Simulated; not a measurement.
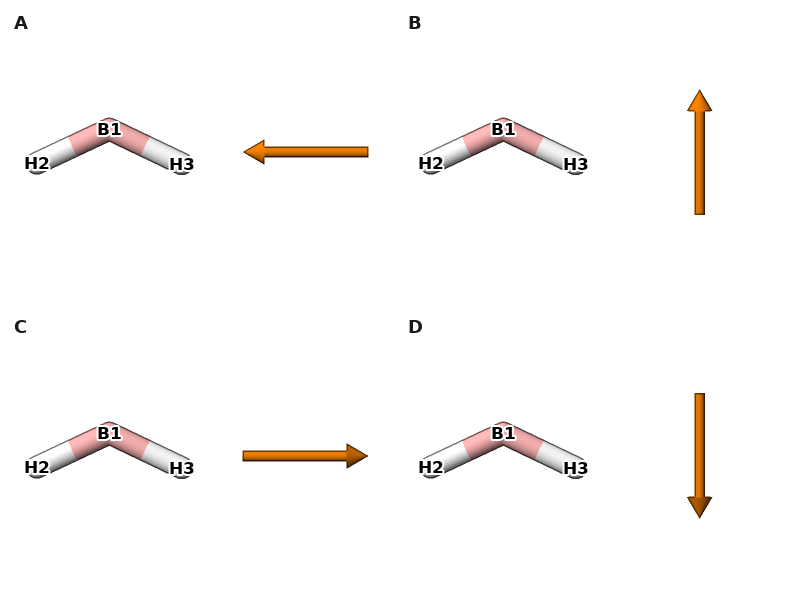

The same molecule four times, each with an arrow. State: neutral, doublet. The computed structure is the end point of a PBE0-D4/def2-TZVP optimisation. Method: UKS PBE0-D4/def2-TZVP.

Which arrow points along the dipole moment, from the negative to the positive end?

Answer. D. The dipole moment is 0.50 D; it points from the side of B1 to the side of H2, H3 (the outermost atoms at the two ends).

Run time: the PBE0-D4/def2-TZVP vibrational analysis behind this (3 atoms in its input) took 1.1 s of wall time on 8 threads of Arm Neoverse V1. The host was shared with other jobs. The program was a development build.
